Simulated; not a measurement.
# Li3FeF6: a trial structure relaxed, part 3 of 4

Where does Li3FeF6 go from the start given, Rb3YF6 type (I4/mmm, No. 139)?

DFT PBE, scalar-relativistic, plane waves, PAW. The steps go on from the part before.

### 4 Full relaxation

Contents of input.yaml:

```yaml
crystal:
  lattice:
    - [-3.0466903012, 3.0466903012, 3.5048395654]
    - [3.0466903012, -3.0466903012, 3.5048395654]
    - [3.0466903012, 3.0466903012, -3.5048395654]
  atoms:
    - { symbol: Li, position: [0.75, 0.25, 0.5] }
    - { symbol: Li, position: [0.25, 0.75, 0.5] }
    - { symbol: Li, position: [0.5, 0.5, 0.0] }
    - { symbol: Fe, position: [0.0, 0.0, 0.0], spin: 0.92 }
    - { symbol: F, position: [0.2660014137, 0.2660014137, 0.0] }
    - { symbol: F, position: [0.7339985863, 0.7339985863, 0.0] }
    - { symbol: F, position: [0.0, 0.3050848101, 0.3050848101] }
    - { symbol: F, position: [0.3050848101, 0.0, 0.3050848101] }
    - { symbol: F, position: [0.0, 0.6949151899, 0.6949151899] }
    - { symbol: F, position: [0.6949151899, 0.0, 0.6949151899] }
basis:
  ecutwfc: 420
kpoints:
  mp_grid: { grid: [8, 8, 8] }
hamiltonian:
  xc: pbe
scf:
  occupations: { method: gaussian, width: 0.02 }
output:
  forces: true
  stress: true
  eigenvalues: true
  populations: true
  write_density: true
  write_potential: true
  elf: true
  volumetric_format: npy
magnetization:
  spin_polarized: true
relax:
  adjacent_minimum: "off"
  f_tol: 0.01
  max_steps: 80
  cell: { stress_tol: 0.05 }
```

The run is started by

```console
$ dft run input.yaml --threads 1 --pin off --max-ram 2560MiB --backend cpu --events-out ev --progress --plain --runs-dir out
```

Log:

```text
Warning: RAYON_NUM_THREADS=1 ignored (pool sized by the plan → 1); use --threads N
Engine: dft, aarch64-unknown-linux-gnu
Pseudopotentials: kind: paw
Pseudopotential: Li, paw, valence charge 3, recommended cutoff 420 eV (normal), Li.paw
Pseudopotential: Fe, paw, valence charge 16, recommended cutoff 420 eV (normal), Fe.paw
Pseudopotential: F, paw, valence charge 7, recommended cutoff 420 eV (normal), F.paw
Functional definition: PBE
  parameter kappa = 0.804
  parameter beta = 0.06672455060314922
  exchange = pbe_x(kappa = kappa, mu = beta*pi^2/3)
  correlation = pbe_c(beta = beta)
Crystal: 10 atoms, lattice volume = 130.132 Å³
Basis set: ecut = 420 eV, 2547 PW (Γ), exchange–correlation on 80×80×80 points (8 copies of the dense FFT grid, shifted against one another)
Bands: 44, of which v1, the nominal top of the filled ones, is band 34 counted from 1 (33 counted from 0)
Symmetry: 16 space group operations
Space group: I4/mmm (ITA 139), of the structure as read, at distance tolerance 5.1e-5 Å
Magnetic group: BNS 139.531 (UNI 1191), of the structure as read, at distance tolerance 5.1e-5 Å
k-points: 59 of 512
Non-local potential: Li, projectors of the file, l = 0: 3, l = 1: 2, l = 2: 1
Non-local potential: Fe, projectors of the file, l = 0: 3, l = 1: 2, l = 2: 3, l = 3: 1
Non-local potential: F, projectors of the file, l = 0: 2, l = 1: 2, l = 2: 1
PAW form: soft (Blöchl's): semilocal exchange-correlation on the pseudo side does not see the compensation charge
PAW one-centre angular grid: Li, 110 points (default); XC on 64 Gauss nodes
PAW one-centre angular grid: Fe, 590 points (default); XC on 64 Gauss nodes
PAW one-centre angular grid: F, 110 points (default); XC on 64 Gauss nodes
Initial density: superposition of atomic densities (chi_scale 0.1, normalization cell, long waves kept (reshape's long-wave potential 0.12 eV rms))
Starting moments: Σ|m| = 0.92 μB on 1 of 10 sites
Initial wavefunctions: pseudopotential atomic-orbital guess
Functional: x = pbe(κ = 0.804, μ = 0.2195149727645171), c = pbe(β = 0.06672455060314922)
SCF iter   1: F=—  HF=-9958.218078 eV  |F-HF|=—  |Δ(HF+E_count)|=         —  Δρ=1.47e-1 (↑1.36e-1 ↓1.47e-1)  dr2=9.79e1  dr2_m=2.01e-1  M=0.847 μB ∫|m|=1.101 μB  β_m=0.30  ethr=3.10e-3  ⟨swp⟩=5.7  Hψ=20638  notcnv=0  defer=5
Mixer restart at iter 1: flushing history
preconditioner: auto → Kerker (q_TF=auto, 2.443 Å⁻¹)  [metal: Δε(μ)=0.003 eV  Ē_g=14.351 eV  σ=0.020 eV  W_gap=0.09  n_scr=26 (ndim 8)  ℏωp=23.7 eV  f_vac=0.013  D(μ)=7.01/eV (n_scr^D=62)]
spin=Collinear: Kerker preconditioning applied to the charge; magnetization (m = ρ↑ − ρ↓) channel mixes plain (no charge-response kernel on spin).
SCF iter   2: F=—  HF=-9953.655571 eV  |F-HF|=—  |Δ(HF+E_count)|=         —  Δρ=3.95e-2 (↑3.95e-2 ↓3.20e-2)  dr2=7.57e0  dr2_m=8.74e-2  M=1.000 μB ∫|m|=1.073 μB  β_m=0.30  ethr=3.10e-3  ⟨swp⟩=4.0  Hψ=13936  notcnv=0  defer=524
Mixer restart at iter 2: flushing history
SCF iter   3: F=—  HF=-9952.762025 eV  |F-HF|=—  |Δ(HF+E_count)|=   8.94e-1  Δρ=2.74e-2 (↑2.74e-2 ↓2.41e-2)  dr2=3.77e0  dr2_m=6.73e-2  M=1.000 μB ∫|m|=1.070 μB  β_m=0.65  ethr=3.10e-3  ⟨swp⟩=2.1  Hψ=6949  notcnv=0  defer=459
SCF iter   4: F=—  HF=-9952.057656 eV  |F-HF|=—  |Δ(HF+E_count)|=   7.04e-1  Δρ=1.21e-2 (↑6.69e-3 ↓1.21e-2)  dr2=3.86e-1  dr2_m=3.46e-2  M=1.000 μB ∫|m|=1.086 μB  β_m=0.73  ethr=3.10e-3  ⟨swp⟩=3.0  Hψ=11029  notcnv=0  defer=452
SCF iter   5: F=—  HF=-9952.181493 eV  |F-HF|=—  |Δ(HF+E_count)|=   1.24e-1  Δρ=1.05e-2 (↑9.68e-3 ↓1.05e-2)  dr2=3.81e-1  dr2_m=2.73e-3  M=1.000 μB ∫|m|=1.088 μB  β_m=0.73  ethr=5.76e-4  ⟨swp⟩=3.0  Hψ=11822  notcnv=0  defer=517
SCF iter   6: F=—  HF=-9952.183910 eV  |F-HF|=—  |Δ(HF+E_count)|=   2.42e-3  Δρ=2.57e-3 (↑2.57e-3 ↓2.30e-3)  dr2=2.00e-2  dr2_m=9.69e-4  M=1.000 μB ∫|m|=1.097 μB  β_m=0.87  ethr=5.68e-4  ⟨swp⟩=3.0  Hψ=10978  notcnv=0  defer=540
SCF iter   7: F=—  HF=-9954.952059 eV  |F-HF|=—  |Δ(HF+E_count)|=         —  Δρ=1.27e-1 (↑1.26e-1 ↓1.27e-1)  dr2=9.50e-1  dr2_m=1.78e1  M=5.000 μB ∫|m|=5.002 μB  β_m=1.00  ethr=2.98e-5  ⟨swp⟩=3.0  Hψ=9189  notcnv=0  defer=540
Mixer restart at iter 7: flushing history
SCF iter   8: F=—  HF=-9952.604302 eV  |F-HF|=—  |Δ(HF+E_count)|=    2.35e0  Δρ=1.53e-2 (↑8.73e-3 ↓1.53e-2)  dr2=2.74e-1  dr2_m=1.32e-1  M=5.000 μB ∫|m|=5.032 μB  β_m=0.87  ethr=7.46e-5  ⟨swp⟩=4.3  Hψ=12292  notcnv=0  defer=540
SCF iter   9: F=—  HF=-9952.616582 eV  |F-HF|=—  |Δ(HF+E_count)|=         —  Δρ=5.61e-3 (↑5.61e-3 ↓3.58e-3)  dr2=6.61e-2  dr2_m=1.04e-2  M=5.000 μB ∫|m|=5.033 μB  β_m=0.87  ethr=7.46e-5  ⟨swp⟩=2.8  Hψ=11126  notcnv=0  defer=600
Mixer restart at iter 9: flushing history
SCF iter  10: F=—  HF=-9952.593294 eV  |F-HF|=—  |Δ(HF+E_count)|=   2.33e-2  Δρ=2.10e-3 (↑1.92e-3 ↓2.10e-3)  dr2=2.65e-2  dr2_m=3.28e-5  M=5.000 μB ∫|m|=5.034 μB  β_m=0.82  ethr=7.46e-5  ⟨swp⟩=2.5  Hψ=10083  notcnv=0  defer=600
SCF iter  11: F=—  HF=-9952.587630 eV  |F-HF|=—  |Δ(HF+E_count)|=   5.66e-3  Δρ=1.33e-3 (↑1.26e-3 ↓1.33e-3)  dr2=6.37e-3  dr2_m=1.62e-4  M=5.000 μB ∫|m|=5.034 μB  β_m=0.81  ethr=3.96e-5  ⟨swp⟩=2.5  Hψ=10380  notcnv=0  defer=606
SCF iter  12: F=—  HF=-9952.587593 eV  |F-HF|=—  |Δ(HF+E_count)|=   3.63e-5  Δρ=5.33e-4 (↑5.33e-4 ↓4.96e-4)  dr2=1.61e-3  dr2_m=4.92e-5  M=5.000 μB ∫|m|=5.035 μB  β_m=0.91  ethr=9.51e-6  ⟨swp⟩=2.4  Hψ=10055  notcnv=0  defer=607
SCF iter  13: F=—  HF=-9952.587444 eV  |F-HF|=—  |Δ(HF+E_count)|=   1.49e-4  Δρ=4.71e-4 (↑3.95e-4 ↓4.71e-4)  dr2=6.60e-4  dr2_m=5.98e-6  M=5.000 μB ∫|m|=5.035 μB  β_m=0.79  ethr=2.40e-6  ⟨swp⟩=2.1  Hψ=8324  notcnv=0  defer=607
SCF iter  14: F=—  HF=-9952.587341 eV  |F-HF|=—  |Δ(HF+E_count)|=   1.03e-4  Δρ=1.12e-4 (↑6.91e-5 ↓1.12e-4)  dr2=6.96e-5  dr2_m=2.13e-6  M=5.000 μB ∫|m|=5.035 μB  β_m=0.89  ethr=9.86e-7  ⟨swp⟩=2.0  Hψ=9498  notcnv=0  defer=607
SCF iter  15: F=—  HF=-9952.587386 eV  |F-HF|=—  |Δ(HF+E_count)|=   4.52e-5  Δρ=3.48e-5 (↑2.28e-5 ↓3.48e-5)  dr2=3.66e-6  dr2_m=1.79e-7  M=5.000 μB ∫|m|=5.035 μB  β_m=0.92  ethr=1.04e-7  ⟨swp⟩=2.0  Hψ=7351  notcnv=0  defer=607
SCF iter  16: F=—  HF=-9952.587388 eV  |F-HF|=—  |Δ(HF+E_count)|=   1.95e-6  Δρ=1.46e-5 (↑1.08e-5 ↓1.46e-5)  dr2=6.24e-7  dr2_m=1.79e-8  M=5.000 μB ∫|m|=5.035 μB  β_m=0.94  ethr=5.47e-9  ⟨swp⟩=2.0  Hψ=8214  notcnv=0  defer=607
SCF iter  17: F=—  HF=-9952.587388 eV  |F-HF|=—  |Δ(HF+E_count)|=   2.18e-7  Δρ=4.93e-6 (↑4.93e-6 ↓4.33e-6)  dr2=1.08e-7  dr2_m=5.52e-10  M=5.000 μB ∫|m|=5.035 μB  β_m=0.95  ethr=9.31e-10  ⟨swp⟩=2.0  Hψ=8300  notcnv=0  defer=607
SCF iter  18: F=-9952.587388 eV  HF=-9952.587388 eV  |F-HF|=8.89e-9  |Δ(HF+E_count)|=   4.04e-8  Δρ=2.36e-6 (↑9.80e-7 ↓2.36e-6)  dr2=1.53e-8  dr2_m=1.15e-9  M=5.000 μB ∫|m|=5.035 μB  ethr=1.49e-10  ⟨swp⟩=12.2  Hψ=36160  notcnv=0
SCF 1 converged in 18 iterations: F = -9952.587388 eV  dr2 = 1.53e-8
relax step   1: F+E_penalty+E_count = -9952.58738833 eV  Δ(F+E_penalty+E_count) = +0.000e0 eV  max|allowed force component| = 1.596e0 eV/Å  Δτ_max = 0.0000 Å  P = +8.077 GPa  Ω = 130.132 Å³  (18 SCF iters, dr2 threshold 1.00e-7 eV, accepted)
[... from here on, the SCF cycles and remarks between the steps are left out ...]
relax step   2: F+E_penalty+E_count = -9952.87200509 eV  Δ(F+E_penalty+E_count) = -2.846e-1 eV  max|allowed force component| = 7.495e-1 eV/Å  Δτ_max = 0.0156 Å  P = +3.053 GPa  Ω = 136.629 Å³  energy of the carried Pulay correction = -2.285e-2 eV  (10 SCF iters, dr2 threshold 1.00e-6 eV, accepted)
relax step   3: F+E_penalty+E_count = -9952.93518104 eV  Δ(F+E_penalty+E_count) = -6.318e-2 eV  max|allowed force component| = 1.368e-1 eV/Å  Δτ_max = 0.0163 Å  P = +0.289 GPa  Ω = 140.258 Å³  energy of the carried Pulay correction = -3.513e-2 eV  (7 SCF iters, dr2 threshold 1.00e-6 eV, accepted)
relax step   4: F+E_penalty+E_count = -9952.93649387 eV  Δ(F+E_penalty+E_count) = -1.313e-3 eV  max|allowed force component| = 5.021e-2 eV/Å  Δτ_max = 0.0033 Å  P = -0.087 GPa  Ω = 140.884 Å³  energy of the carried Pulay correction = -3.722e-2 eV  (7 SCF iters, dr2 threshold 1.00e-6 eV, accepted)
relax step   5: F+E_penalty+E_count = -9952.93717427 eV  Δ(F+E_penalty+E_count) = -6.804e-4 eV  max|allowed force component| = 1.623e-2 eV/Å  Δτ_max = 0.0019 Å  P = -0.083 GPa  Ω = 140.875 Å³  energy of the carried Pulay correction = -3.719e-2 eV  (4 SCF iters, dr2 threshold 4.50e-7 eV, accepted)
relax step   6: F+E_penalty+E_count = -9952.93750081 eV  Δ(F+E_penalty+E_count) = -3.265e-4 eV  max|allowed force component| = 8.015e-3 eV/Å  Δτ_max = 0.0002 Å  P = -0.013 GPa  Ω = 140.798 Å³  energy of the carried Pulay correction = -3.694e-2 eV  (6 SCF iters, dr2 threshold 8.75e-8 eV, accepted)
relax step   7: F+E_penalty+E_count = -9953.00316426 eV  Δ(F+E_penalty+E_count) = -6.566e-2 eV  max|allowed force component| = 9.470e-3 eV/Å  Δτ_max = 0.0000 Å  P = +0.824 GPa  Ω = 140.798 Å³  stress off target by 9.90e-1 GPa  SCF on the basis re-selected at this cell (its energy is not comparable with the rows above)  (10 SCF iters)
relax step   8: F+E_penalty+E_count = -9953.00360809 eV  Δ(F+E_penalty+E_count) = -4.438e-4 eV  max|allowed force component| = 2.814e-2 eV/Å  Δτ_max = 0.0067 Å  P = +0.199 GPa  Ω = 143.003 Å³  energy of the carried Pulay correction = -7.636e-3 eV  (7 SCF iters, dr2 threshold 1.00e-6 eV, accepted)
relax step   9: F+E_penalty+E_count = -9953.00179324 eV  Δ(F+E_penalty+E_count) = +1.815e-3 eV  max|allowed force component| = 1.260e-3 eV/Å  Δτ_max = 0.0013 Å  P = +0.006 GPa  Ω = 143.607 Å³  energy of the carried Pulay correction = -9.898e-3 eV  (7 SCF iters, dr2 threshold 1.44e-7 eV, accepted)
relax step  10: F+E_penalty+E_count = -9953.01225732 eV  Δ(F+E_penalty+E_count) = -1.046e-2 eV  max|allowed force component| = 1.233e-3 eV/Å  Δτ_max = 0.0000 Å  P = +0.054 GPa  Ω = 143.607 Å³  stress off target by 8.47e-2 GPa  SCF on the basis re-selected at this cell (its energy is not comparable with the rows above)  (11 SCF iters)
relax step  11: F+E_penalty+E_count = -9953.01159375 eV  Δ(F+E_penalty+E_count) = +6.636e-4 eV  max|allowed force component| = 1.422e-4 eV/Å  Δτ_max = 0.0007 Å  P = +0.003 GPa  Ω = 143.835 Å³  energy of the carried Pulay correction = -7.357e-4 eV  (7 SCF iters, dr2 threshold 1.79e-8 eV, accepted)
relax step  12: F+E_penalty+E_count = -9953.01235897 eV  Δ(F+E_penalty+E_count) = -7.652e-4 eV  max|allowed force component| = 1.634e-4 eV/Å  Δτ_max = 0.0000 Å  P = +0.005 GPa  Ω = 143.835 Å³  stress off target by 9.61e-3 GPa  SCF on the basis re-selected at this cell (its energy is not comparable with the rows above)  (6 SCF iters)
basis re-selected at this cell: Δ(F+E_penalty+E_count) = -7.652e-4 eV, ΔP = +0.002 GPa vs the last step (what re-selecting the basis moved, of the pressure what is left beyond the Pulay correction that the steps carried, after the strain that the cell walked since its last selection, with what the two solves' SCF thresholds leave and, on support functions, any second-order correction that the steps lacked; it is no measure of the basis error at this ecutwfc). This SCF's stress stands 9.61e-3 GPa from its target on what of the cell is left free (relax.cell.stress_tol is 5.00e-2 GPa) and its largest allowed force component is 1.63e-4 eV/Å (relax.f_tol is 1.00e-2 eV/Å): within both
SCF converged after 6 iterations
Magnetization: 5.0000 μB (36.0000 up, 31.0000 down)
Absolute magnetization: 5.0408 μB (∫|ρ↑−ρ↓|, with the PAW one-centre terms)
Spin contamination: 0.0028 ħ² per cell (⟨S²⟩ above its minimum at these occupations)
Per-site moments (μB) at R_I (Å): [(0.0019366785175756204, 0.8856269692812606), (0.0019366785175756313, 0.8856269692812606), (0.00366978719136336, 0.674199392208618), (3.887955319095996, 0.7821381766750746), (0.09826411015368731, 0.674199392208618), (0.0982641101536874, 0.6741993922086186), (0.11353349664557114, 0.8123693924960292), (0.11353349664557122, 0.8123693924960292), (0.11353349664557107, 0.8123693924960291), (0.11353349664557112, 0.8123693924960291)]
Free energy (F): -9953.012359 eV
Harris-Foulkes:  -9953.012359 eV  (|F-HF|=0.00e0)
Internal energy: -9953.012359 eV  (E = F + TS)
E sigma→0 (E₀):  -9953.012359 eV
Fermi energy:    1.794557 eV
--- Per-component energies (eV) ---
  E_band       = -1094.749314
  E_kinetic    = 1635.802047
  E_local      = -9081.295062  (includes V_loc(G=0)·N_el)
  E_nonlocal   = 568.207493
  E_hartree    = 3657.660687
  E_xc         = -625.298643
  E_vxc        = -801.767141  (∫ρ·V_xc dr)
  E_paw        = -2632.671063  (= ΣΔE_a)
  E_vpaw       = -731.031711  (= ΣTr[D̂ρ^β])
  E_aug_tail   = 0.013701  (compensation charges beyond the density's cutoff)
  E_ewald      = -3475.431519
  E_smearing   = -0.000000  (= −TS)
  E_closure    = 0.000000  (closes the sum)
  Σ components = -9953.012359   (vs F -9953.012359, Δ=0.00e0)
--- Forces (eV/Å), atoms counted from 1 ---
  atom   1  Li     0.00000000     0.00000000     0.00000000
  atom   2  Li    -0.00000000     0.00000000     0.00000000
  atom   3  Li    -0.00000000     0.00000000    -0.00000000
  atom   4  Fe     0.00000000     0.00000000    -0.00000000
  atom   5  F      0.00000000     0.00000000     0.00016341
  atom   6  F      0.00000000    -0.00000000    -0.00016341
  atom   7  F      0.00008656     0.00000000     0.00000000
  atom   8  F      0.00000000     0.00008656    -0.00000000
  atom   9  F     -0.00008656     0.00000000    -0.00000000
  atom  10  F     -0.00000000    -0.00008656     0.00000000
  max |Σ_I F_I| component: 2.71e-19 eV/Å
--- Stress (GPa, compression-positive) ---
        0.009615       0.000000      -0.000000
        0.000000       0.009615      -0.000000
        0.000000       0.000000      -0.003882
  P = ⅓ Tr σ = 0.0051 GPa (0.051 kbar)
--- Band table (eV; the first three rows and the last of 118) ---
  k-point 0 ↑: bands = ["-89.5071", "-55.5252", "-55.4528", "-55.4528", "-43.2824", "-43.2804", "-42.6870", "-21.4250", "-21.3324", "-20.7800", "-20.6228", "-20.3768", "-20.3768", "-5.0710", "-4.7447", "-4.5626", "-4.0806", "-4.0806", "-3.9486", "-3.5977", "-2.7442", "-2.7442", "-2.1433", "-2.1316", "-2.1316", "-2.1073", "-1.5143", "-1.5143", "-1.3090", "-1.3090", "-1.2230", "-1.2230", "-0.9488", "-0.9323", "0.2145", "0.6046", "5.1523", "9.5222", "9.5222", "9.9048", "9.9048", "11.5574", "11.6563", "11.6563"]
[... 3 lines left out ...]
--- Relaxed structure (9 steps of the walk, 9 accepted, 3 SCFs on fresh bases) ---
  F+E_penalty+E_count = -9953.01235897 eV   max|allowed force component| = 1.634e-4 eV/Å   (the final SCF, on the basis selected at the relaxed cell)
  cell:  # Å, volume = 143.8349 Å³
    - [-3.1914133955338007, 3.1914133955338007, 3.530515318505923]
    - [3.1914133955338007, -3.1914133955338007, 3.530515318505923]
    - [3.1914133955338007, 3.1914133955338007, -3.530515318505923]
  atoms:
    - { symbol: Li, position: [0.75, 0.25, 0.5] }
    - { symbol: Li, position: [0.25, 0.75, 0.5] }
    - { symbol: Li, position: [0.5, 0.5, 1.1209661979703571e-19] }
    - { symbol: Fe, position: [1.5573480420429964e-19, 1.5395549277894893e-19, 1.1209661979703518e-19] }
    - { symbol: F, position: [0.26852914921181253, 0.26852914921181253, 1.1209661979703554e-19] }
    - { symbol: F, position: [0.7314708507881876, 0.7314708507881876, 1.1209661979703552e-19] }
    - { symbol: F, position: [1.5573480420429967e-19, 0.30854359830051376, 0.30854359830051376] }
    - { symbol: F, position: [0.30854359830051376, 1.539554927789506e-19, 0.30854359830051376] }
    - { symbol: F, position: [1.557348042042997e-19, 0.6914564016994863, 0.6914564016994863] }
    - { symbol: F, position: [0.6914564016994863, 1.539554927789506e-19, 0.6914564016994863] }
--- Löwdin populations: 10 sites ---
  site symbol       q [e]    m [muB]
     0     Li      2.1976     0.0023
     1     Li      2.1976     0.0023
     2     Li      2.1674     0.0034
     3     Fe     14.2476     4.0962
     4      F      7.6566     0.1417
     5      F      7.6566     0.1417
     6      F      7.6450     0.1455
     7      F      7.6450     0.1455
     8      F      7.6450     0.1455
     9      F      7.6450     0.1455
  spilling = 0.004424 (of n_electrons = 67.000000)
```

Run time: 8.7 min. Hardware: 1 thread of Arm Neoverse V2, shared host; peak memory 0.78 GiB.

The steps of the relaxation:

```csv
step,E - E(step 1) (eV/cell),largest force component (eV/Å),pressure (GPa),volume (Å³)
1,0.0000,1.5961,8.08,130.13
2,-0.2846,0.7495,3.05,136.63
3,-0.3478,0.1368,0.29,140.26
4,-0.3491,0.0502,-0.09,140.88
5,-0.3498,0.0162,-0.08,140.88
6,-0.3501,0.0080,-0.01,140.80
7,-0.4158,0.0095,0.82,140.80
8,-0.4162,0.0281,0.20,143.00
9,-0.4144,0.0013,0.01,143.61
10,-0.4249,0.0012,0.05,143.61
11,-0.4242,0.0001,0.00,143.83
12,-0.4250,0.0002,0.01,143.83
```

Step 1 is the start. Steps 7, 10, 12 each repeat the geometry before them on a plane-wave basis chosen anew, so the energy can jump there without any move.

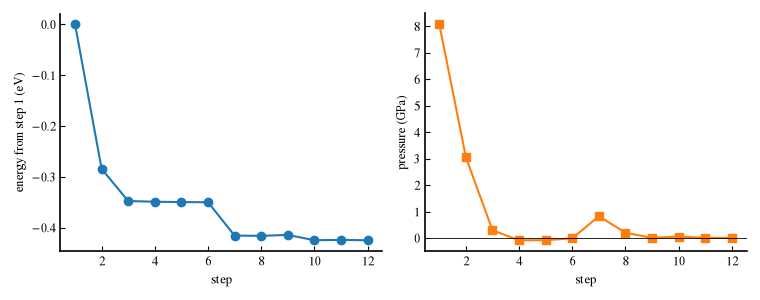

Energy and pressure along the relaxation.

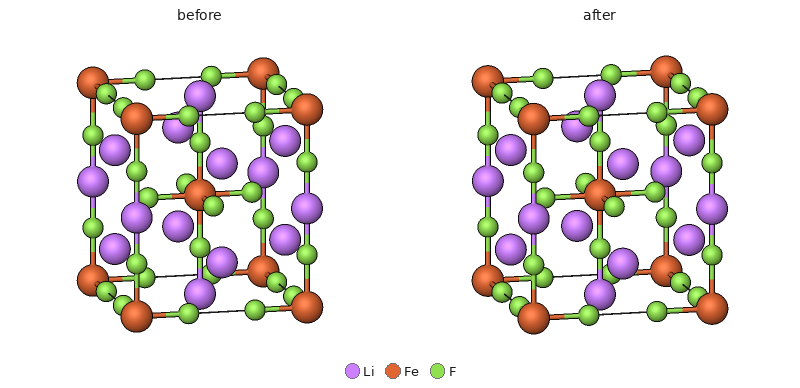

The structure before (left) and after (right) the relaxation, drawn at the same scale.

Lengths and angles in the start's conventional setting:

|  | before | after | change |
| --- | --- | --- | --- |
| a (Å) | 6.093 | 6.383 | +4.8 % |
| b (Å) | 6.093 | 6.383 | +4.8 % |
| c (Å) | 7.010 | 7.061 | +0.7 % |
| volume (Å³/atom) | 13.01 | 14.38 | +10.5 % |
| shortest distance (Å) | 1.640 | 1.634 | -0.4 % |
| space group (0.01 Å) | I4/mmm | I4/mmm | same |

The run keeps the 16 symmetry operations of the start, so it could not have lowered the symmetry.

Per atom:

| atom | moment in the atom's sphere (μB) | Löwdin electrons |
| --- | --- | --- |
| Li1 | 0.00 | 2.20 |
| Li2 | 0.00 | 2.20 |
| Li3 | 0.00 | 2.17 |
| Fe4 | 3.89 | 14.25 |
| F5 | 0.10 | 7.66 |
| F6 | 0.10 | 7.66 |
| F7 | 0.11 | 7.64 |
| F8 | 0.11 | 7.64 |
| F9 | 0.11 | 7.64 |
| F10 | 0.11 | 7.64 |

The Löwdin counts miss 0.30 of the 67 electrons, which the atomic orbitals do not span, so they are no charges.

Axes a, b and c in the maps are those of this run's conventional cell (a, b, c = 6.383, 6.383, 7.061 Å).

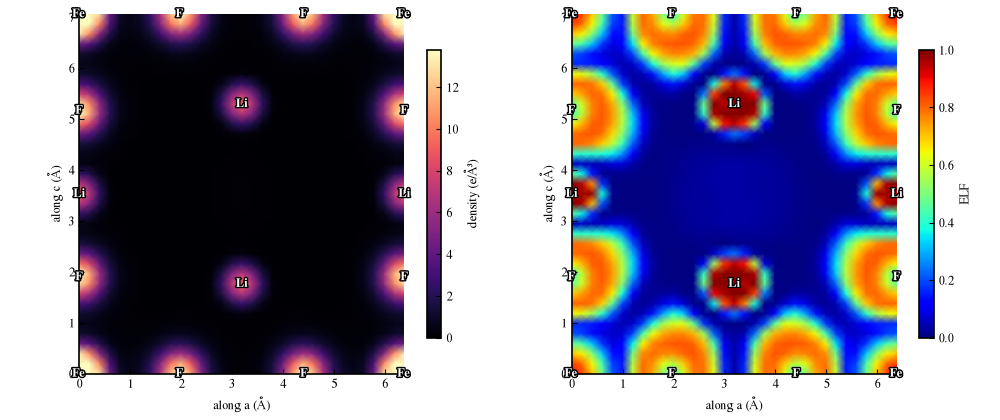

Density (left) and ELF (right) in a lattice plane of the grid's cell (edges 6.38 and 7.06 Å, at 0.000 of the third edge), which holds Li and Fe and F. Only atoms in the plane are labelled; the density scale stops at 13.78 e/Å³. Both are smooth fields of the valence electrons: close to the nuclei they are not physical.

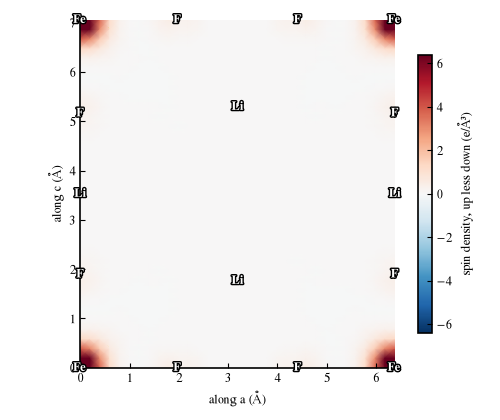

Spin density in a lattice plane of the grid's cell (edges 6.38 and 7.06 Å, at 0.000 of the third edge), which holds Li and Fe and F.

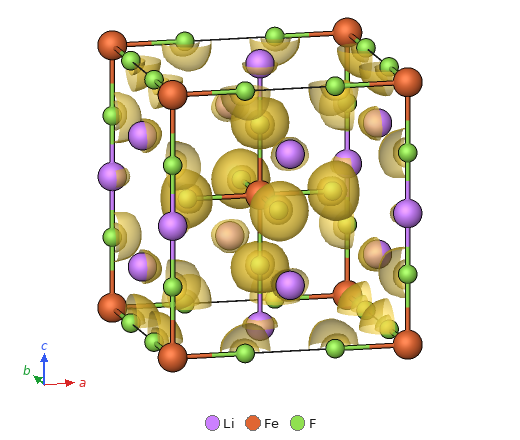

Surface of ELF = 0.76, drawn in one cell.

Outside the cores ELF peaks at 0.83 in the shell around F, 0.6 Å from F; 0.82 beside F, off the lines to its neighbours, 0.6 Å from F.

(Part 3 of 4 ends here.)
